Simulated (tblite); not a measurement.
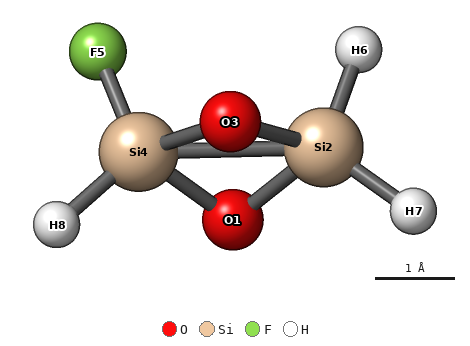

**Figure 1.** The starting structure (ball-and-stick view, seen at a tilt; atoms are numbered from 1 in the order of the input).

Geometry relaxation, with input and output: Si₂H₃O₂F (part 1 of 2)

- system: Si₂H₃O₂F
- method: GFN2-xTB geometry optimisation, gas phase (tblite 0.8.0)

The input:
```
{"job": {"kind": "relax", "xc": "GFN2-xTB", "basis": "xTB"}, "charge": 0, "multiplicity": 1}
O     -0.035983    -0.539217    -1.085214
Si     1.160229     0.132704    -0.079314
O      0.159812    -0.175498     1.242031
Si    -1.148312    -0.231831     0.143853
F     -1.909685     1.207761    -0.117825
H      1.389590     1.580205    -0.236909
H      2.410226    -0.598655    -0.178998
H     -2.022498    -1.393569     0.315017
```

The first line tells a small driver script what to run in tblite; the rest is the geometry in Å.

Run on 1 CPU thread, shared host.

Command:
```bash
OMP_NUM_THREADS=1 python <driver script> task.json out
```

What the program printed:
```
step      E/eV     max force
  0    -491.46823    1.673
  1    -491.59038    1.195
  2    -491.70202    0.935
  3    -491.72625    0.758
  4    -491.79299    0.387
  5    -491.79965    0.367
  6    -491.82441    0.409
  7    -491.84139    0.455
  8    -491.86073    0.447
  9    -491.87335    0.363
 10    -491.88558    0.378
 11    -491.89463    0.371
 12    -491.90457    0.297
 13    -491.91382    0.308
 14    -491.92495    0.345
 15    -491.93880    0.406
 16    -491.95037    0.342
 17    -491.95701    0.245
 18    -491.96064    0.166
 19    -491.96248    0.137
 20    -491.96359    0.091
 21    -491.96439    0.068
 22    -491.96503    0.091
 23    -491.96556    0.066
 24    -491.96606    0.063
 25    -491.96648    0.054
 26    -491.96673    0.037
 27    -491.96685    0.023
 28    -491.96690    0.019
 29    -491.96693    0.014
 30    -491.96695    0.014
 31    -491.96698    0.016
 32    -491.96702    0.018
 33    -491.96705    0.015
 34    -491.96706    0.010
 35    -491.96707    0.009
 36    -491.96707    0.008
 37    -491.96708    0.012
 38    -491.96710    0.014
 39    -491.96711    0.011
 40    -491.96712    0.004
```

Trajectory as extended XYZ (Å, eV, eV/Å), 41 frames, from step=0 to step=40:
```
8
Properties=species:S:1:pos:R:3:forces:R:3 step=0 energy=-491.46823
O    -0.0360   -0.5392   -1.0852   -0.2000   1.2300   1.0030
Si    1.1602    0.1327   -0.0793    0.8850  -0.1710  -0.1920
O     0.1598   -0.1755    1.2420   -0.8200   0.7340  -1.2050
Si   -1.1483   -0.2318    0.1439   -0.3560  -0.5130  -0.1720
F    -1.9097    1.2078   -0.1178    0.7810  -1.4250   0.3970
H     1.3896    1.5802   -0.2369   -0.2600  -0.3990   0.0030
H     2.4102   -0.5987   -0.1790   -0.3750  -0.1810   0.1270
H    -2.0225   -1.3936    0.3150    0.3450   0.7240   0.0390
8
Properties=species:S:1:pos:R:3:forces:R:3 step=1 energy=-491.59038
O    -0.0388   -0.5216   -1.0709   -0.0450   0.9810   0.4370
Si    1.1729    0.1303   -0.0821    0.3050  -0.0190  -0.0660
O     0.1481   -0.1650    1.2248   -0.5770   0.6830  -0.7930
Si   -1.1534   -0.2392    0.1414   -0.0180  -0.3810  -0.0610
F    -1.8985    1.1874   -0.1122    0.5130  -1.0230   0.3170
H     1.3859    1.5745   -0.2369   -0.1990  -0.3000  -0.0110
H     2.4049   -0.6012   -0.1772   -0.1080  -0.3480   0.1080
H    -2.0176   -1.3832    0.3156    0.1280   0.4070   0.0690
8
Properties=species:S:1:pos:R:3:forces:R:3 step=2 energy=-491.70202
O    -0.0415   -0.4769   -1.0491    0.2610   0.4000  -0.8040
Si    1.1888    0.1288   -0.0855   -0.1790   0.1310   0.0430
O     0.1214   -0.1344    1.1878    0.0440   0.5280   0.3660
Si   -1.1556   -0.2567    0.1382    0.3090  -0.3160   0.0740
F    -1.8745    1.1402   -0.0977   -0.1710   0.0470   0.1180
H     1.3768    1.5607   -0.2373   -0.0640  -0.0140  -0.0370
H     2.3990   -0.6161   -0.1723    0.1100  -0.4980   0.1050
H    -2.0110   -1.3638    0.3185   -0.3090  -0.2780   0.1350
8
Properties=species:S:1:pos:R:3:forces:R:3 step=3 energy=-491.72625
O    -0.0384   -0.4666   -1.0572    0.2080   0.3550  -0.6370
Si    1.1892    0.1302   -0.0855   -0.0810   0.0700   0.0120
O     0.1190   -0.1240    1.1886    0.0770   0.4460   0.3170
Si   -1.1522   -0.2631    0.1387    0.2550  -0.1870  -0.0170
F    -1.8742    1.1356   -0.0945   -0.1580  -0.0170   0.1220
H     1.3749    1.5591   -0.2378   -0.0360   0.0430  -0.0390
H     2.3993   -0.6241   -0.1703    0.0130  -0.4320   0.1180
H    -2.0142   -1.3652    0.3206   -0.2780  -0.2780   0.1240
8
Properties=species:S:1:pos:R:3:forces:R:3 step=4 energy=-491.79299
O    -0.0218   -0.4052   -1.0995   -0.0190   0.0520   0.1240
Si    1.1969    0.1346   -0.0876    0.1230  -0.0390  -0.0270
O     0.1082   -0.0639    1.1934    0.2330  -0.0070  -0.0700
Si   -1.1334   -0.2933    0.1349    0.0290   0.0900  -0.2400
F    -1.8726    1.1037   -0.0742   -0.2410  -0.0630   0.0780
H     1.3655    1.5537   -0.2415    0.1280   0.2590  -0.0490
H     2.3949   -0.6713   -0.1565   -0.2980  -0.1900   0.1580
H    -2.0342   -1.3766    0.3336    0.0450  -0.1010   0.0260
8
Properties=species:S:1:pos:R:3:forces:R:3 step=5 energy=-491.79965
O    -0.0201   -0.3978   -1.1027   -0.0330   0.0110   0.1200
Si    1.1991    0.1347   -0.0881    0.1200   0.0680  -0.0020
O     0.1104   -0.0574    1.1929    0.1910  -0.0560  -0.1330
Si   -1.1308   -0.2956    0.1313   -0.0170   0.0910  -0.1670
F    -1.8761    1.0997   -0.0709   -0.2350  -0.0760   0.0710
H     1.3663    1.5568   -0.2426    0.1380   0.1950  -0.0470
H     2.3903   -0.6793   -0.1527   -0.2760  -0.1910   0.1500
H    -2.0357   -1.3792    0.3354    0.1130  -0.0430   0.0080
8
Properties=species:S:1:pos:R:3:forces:R:3 step=6 energy=-491.82441
O    -0.0150   -0.3692   -1.1115   -0.0360  -0.1000  -0.0150
Si    1.2111    0.1413   -0.0891    0.0280   0.4030   0.0640
O     0.1245   -0.0348    1.1845   -0.0280  -0.1920  -0.2420
Si   -1.1220   -0.3023    0.1136   -0.1060   0.0780   0.1420
F    -1.8982    1.0809   -0.0556   -0.2110  -0.0830   0.0420
H     1.3747    1.5737   -0.2487    0.1780  -0.0430  -0.0480
H     2.3638   -0.7184   -0.1328   -0.1500  -0.1930   0.1060
H    -2.0356   -1.3894    0.3422    0.3270   0.1300  -0.0490
8
Properties=species:S:1:pos:R:3:forces:R:3 step=7 energy=-491.84139
O    -0.0121   -0.3507   -1.1170   -0.0090  -0.1070  -0.1130
Si    1.2210    0.1529   -0.0889   -0.0270   0.4300   0.0300
O     0.1369   -0.0229    1.1736   -0.1960  -0.2170  -0.1730
Si   -1.1170   -0.3045    0.1011   -0.1040   0.0760   0.2850
F    -1.9212    1.0661   -0.0433   -0.1700  -0.0870   0.0270
H     1.3858    1.5883   -0.2545    0.2010  -0.1410  -0.0530
H     2.3388   -0.7519   -0.1148   -0.1030  -0.1390   0.0700
H    -2.0288   -1.3955    0.3463    0.4090   0.1860  -0.0720
8
Properties=species:S:1:pos:R:3:forces:R:3 step=8 energy=-491.86073
O    -0.0090   -0.3310   -1.1239    0.0280  -0.0370  -0.1720
Si    1.2332    0.1735   -0.0890   -0.0730   0.2010  -0.0750
O     0.1507   -0.0141    1.1576   -0.3590  -0.1590   0.0220
Si   -1.1124   -0.3035    0.0888   -0.0150   0.0870   0.3240
F    -1.9556    1.0467   -0.0274   -0.1000  -0.0820   0.0110
H     1.4053    1.6069   -0.2633    0.2150  -0.1770  -0.0580
H     2.3027   -0.7959   -0.0902   -0.1050   0.0080   0.0240
H    -2.0114   -1.4007    0.3499    0.4100   0.1590  -0.0760
8
Properties=species:S:1:pos:R:3:forces:R:3 step=9 energy=-491.87335
O    -0.0077   -0.3239   -1.1279    0.0480   0.0620  -0.1380
Si    1.2385    0.1870   -0.0909   -0.1580  -0.0530  -0.1280
O     0.1532   -0.0155    1.1495   -0.3300  -0.0450   0.1440
Si   -1.1106   -0.2991    0.0868    0.0840   0.0860   0.2250
F    -1.9775    1.0362   -0.0193   -0.0650  -0.0490   0.0020
H     1.4211    1.6157   -0.2692    0.2050  -0.1470  -0.0540
H     2.2796   -0.8177   -0.0763   -0.1000   0.0950   0.0040
H    -1.9933   -1.4009    0.3500    0.3160   0.0500  -0.0550
8
Properties=species:S:1:pos:R:3:forces:R:3 step=10 energy=-491.88558
O    -0.0063   -0.3192   -1.1324    0.0420   0.1700  -0.0440
Si    1.2387    0.1965   -0.0953   -0.2260  -0.2690  -0.1370
O     0.1480   -0.0202    1.1458   -0.1490   0.1040   0.2160
Si   -1.1080   -0.2919    0.0905    0.1060   0.0870   0.0360
F    -1.9969    1.0277   -0.0135   -0.0370  -0.0070  -0.0070
H     1.4394    1.6196   -0.2751    0.1760  -0.1040  -0.0380
H     2.2585   -0.8313   -0.0655   -0.0790   0.1380  -0.0010
H    -1.9701   -1.3994    0.3481    0.1670  -0.1180  -0.0250
8
Properties=species:S:1:pos:R:3:forces:R:3 step=11 energy=-491.89463
O    -0.0042   -0.3114   -1.1377   -0.0150   0.2080   0.0440
Si    1.2345    0.1995   -0.1008   -0.1720  -0.3140  -0.0990
O     0.1407   -0.0205    1.1470    0.0270   0.1910   0.2030
Si   -1.1045   -0.2859    0.0947    0.0190   0.0810  -0.0970
F    -2.0110    1.0208   -0.0092   -0.0190   0.0190  -0.0180
H     1.4555    1.6191   -0.2801    0.1470  -0.1000  -0.0180
H     2.2426   -0.8391   -0.0578   -0.0600   0.1430   0.0010
H    -1.9502   -1.4004    0.3465    0.0740  -0.2270  -0.0150
8
Properties=species:S:1:pos:R:3:forces:R:3 step=12 energy=-491.90457
O    -0.0018   -0.2953   -1.1451   -0.1360   0.1860   0.1110
Si    1.2276    0.1991   -0.1085   -0.0130  -0.2220   0.0010
O     0.1326   -0.0140    1.1512    0.1610   0.2310   0.0930
Si   -1.1003   -0.2793    0.0978   -0.1040   0.0530  -0.1500
F    -2.0280    1.0109   -0.0033   -0.0140   0.0520  -0.0360
H     1.4767    1.6156   -0.2864    0.1130  -0.1290   0.0050
H     2.2227   -0.8489   -0.0477   -0.0280   0.1190   0.0010
H    -1.9262   -1.4062    0.3448    0.0220  -0.2910  -0.0250
8
Properties=species:S:1:pos:R:3:forces:R:3 step=13 energy=-491.91382
O    -0.0017   -0.2727   -1.1523   -0.2560   0.1150   0.1260
Si    1.2224    0.1970   -0.1155    0.1290  -0.0550   0.1250
O     0.1275   -0.0005    1.1553    0.1830   0.2110  -0.0740
Si   -1.0977   -0.2736    0.0979   -0.1740   0.0170  -0.0910
F    -2.0460    0.9999    0.0033   -0.0240   0.0830  -0.0510
H     1.4997    1.6098   -0.2929    0.0910  -0.1580   0.0190
H     2.2012   -0.8606   -0.0363    0.0240   0.0650  -0.0060
H    -1.9021   -1.4174    0.3432    0.0270  -0.2780  -0.0480
8
Properties=species:S:1:pos:R:3:forces:R:3 step=14 energy=-491.92495
O    -0.0063   -0.2401   -1.1597   -0.3240   0.0210   0.1150
Si    1.2196    0.1949   -0.1215    0.1930   0.1300   0.2320
O     0.1244    0.0220    1.1569    0.1350   0.1530  -0.2350
Si   -1.0968   -0.2671    0.0961   -0.2130  -0.0220   0.0210
F    -2.0707    0.9857    0.0119   -0.0370   0.0990  -0.0590
H     1.5309    1.6006   -0.3012    0.0790  -0.1650   0.0250
H     2.1730   -0.8775   -0.0205    0.0980  -0.0170  -0.0220
H    -1.8707   -1.4366    0.3407    0.0690  -0.2000  -0.0760
8
Properties=species:S:1:pos:R:3:forces:R:3 step=15 energy=-491.93880
O    -0.0189   -0.1958   -1.1662   -0.2840  -0.0710   0.0950
Si    1.2190    0.1940   -0.1255    0.1430   0.2730   0.2630
O     0.1227    0.0546    1.1538    0.0390   0.0780  -0.3100
Si   -1.0991   -0.2581    0.0937   -0.2220  -0.0690   0.1320
F    -2.1056    0.9680    0.0226   -0.0460   0.0920  -0.0520
H     1.5755    1.5863   -0.3122    0.0730  -0.1380   0.0220
H     2.1356   -0.9012    0.0008    0.1740  -0.1100  -0.0500
H    -1.8257   -1.4658    0.3356    0.1240  -0.0550  -0.1000
8
Properties=species:S:1:pos:R:3:forces:R:3 step=16 energy=-491.95037
O    -0.0365   -0.1589   -1.1667   -0.1390  -0.1190   0.0470
Si    1.2190    0.1947   -0.1251    0.0180   0.2860   0.1870
O     0.1216    0.0838    1.1465   -0.0570   0.0300  -0.2080
Si   -1.1063   -0.2493    0.0936   -0.1620  -0.1110   0.1660
F    -2.1370    0.9553    0.0300   -0.0660   0.0820  -0.0280
H     1.6182    1.5701   -0.3215    0.0700  -0.0710   0.0090
H     2.1058   -0.9201    0.0176    0.2050  -0.1640  -0.0770
H    -1.7814   -1.4936    0.3283    0.1330   0.0670  -0.0960
8
Properties=species:S:1:pos:R:3:forces:R:3 step=17 energy=-491.95701
O    -0.0494   -0.1467   -1.1623   -0.0110  -0.1120  -0.0060
Si    1.2178    0.1965   -0.1216   -0.0560   0.1650   0.0810
O     0.1202    0.0960    1.1410   -0.1100   0.0300  -0.0270
Si   -1.1145   -0.2450    0.0966   -0.0730  -0.0770   0.1130
F    -2.1512    0.9540    0.0306   -0.0760   0.0640  -0.0020
H     1.6402    1.5594   -0.3251    0.0710   0.0140  -0.0070
H     2.0977   -0.9258    0.0217    0.1740  -0.1490  -0.0880
H    -1.7574   -1.5066    0.3217    0.0800   0.0660  -0.0640
8
Properties=species:S:1:pos:R:3:forces:R:3 step=18 energy=-491.96064
O    -0.0566   -0.1495   -1.1578    0.0560  -0.0750  -0.0060
Si    1.2148    0.1981   -0.1181   -0.0540   0.0190   0.0050
O     0.1174    0.0980    1.1402   -0.1140   0.0530   0.0820
Si   -1.1212   -0.2429    0.1012   -0.0160   0.0000   0.0280
F    -2.1557    0.9592    0.0279   -0.0540   0.0190   0.0180
H     1.6497    1.5539   -0.3256    0.0610   0.0680  -0.0130
H     2.1020   -0.9242    0.0183    0.1080  -0.0920  -0.0860
H    -1.7469   -1.5107    0.3165    0.0120   0.0070  -0.0290
8
Properties=species:S:1:pos:R:3:forces:R:3 step=19 energy=-491.96248
O    -0.0597   -0.1562   -1.1547    0.0730  -0.0400   0.0260
Si    1.2113    0.1980   -0.1159   -0.0210  -0.0530  -0.0170
O     0.1132    0.0976    1.1429   -0.0810   0.0710   0.0850
Si   -1.1258   -0.2413    0.1053    0.0140   0.0320  -0.0290
F    -2.1561    0.9650    0.0250   -0.0400  -0.0080   0.0280
H     1.6536    1.5513   -0.3251    0.0390   0.0720  -0.0080
H     2.1100   -0.9205    0.0123    0.0460  -0.0450  -0.0750
H    -1.7432   -1.5120    0.3129   -0.0300  -0.0270  -0.0090
8
Properties=species:S:1:pos:R:3:forces:R:3 step=20 energy=-491.96359
O    -0.0599   -0.1605   -1.1530    0.0620  -0.0240   0.0520
Si    1.2092    0.1974   -0.1146    0.0280  -0.0770  -0.0060
O     0.1091    0.0993    1.1459   -0.0400   0.0700   0.0410
Si   -1.1281   -0.2403    0.1074    0.0130   0.0420  -0.0470
F    -2.1568    0.9681    0.0240   -0.0240  -0.0320   0.0270
H     1.6562    1.5508   -0.3249    0.0170   0.0400   0.0010
H     2.1159   -0.9198    0.0073   -0.0140   0.0070  -0.0650
H    -1.7422   -1.5132    0.3107   -0.0410  -0.0270  -0.0040
8
Properties=species:S:1:pos:R:3:forces:R:3 step=21 energy=-491.96439
O    -0.0585   -0.1653   -1.1507    0.0460  -0.0220   0.0430
Si    1.2085    0.1956   -0.1132    0.0440  -0.0390   0.0200
O     0.1052    0.1017    1.1485    0.0040   0.0570  -0.0070
Si   -1.1296   -0.2401    0.1082    0.0220   0.0210  -0.0330
F    -2.1553    0.9702    0.0233   -0.0370  -0.0250   0.0210
H     1.6557    1.5511   -0.3241    0.0010   0.0000   0.0100
H     2.1224   -0.9181    0.0012   -0.0420   0.0210  -0.0490
H    -1.7450   -1.5133    0.3094   -0.0370  -0.0130  -0.0050
8
Properties=species:S:1:pos:R:3:forces:R:3 step=22 energy=-491.96503
O    -0.0557   -0.1659   -1.1496    0.0240  -0.0290   0.0270
Si    1.2100    0.1952   -0.1119    0.0560  -0.0100   0.0410
O     0.1029    0.1072    1.1492    0.0290   0.0360  -0.0380
Si   -1.1293   -0.2402    0.1070   -0.0040   0.0200  -0.0080
F    -2.1582    0.9686    0.0253   -0.0180  -0.0440   0.0110
H     1.6571    1.5529   -0.3242   -0.0080  -0.0450   0.0190
H     2.1230   -0.9217   -0.0020   -0.0650   0.0510  -0.0400
H    -1.7465   -1.5144    0.3088   -0.0150   0.0210  -0.0130
```

Timing: the GFN2-xTB geometry optimisation behind this (8 atoms in its input) needed 0.73 s of wall time on one thread of Arm Neoverse V1. The machine was shared with other jobs.
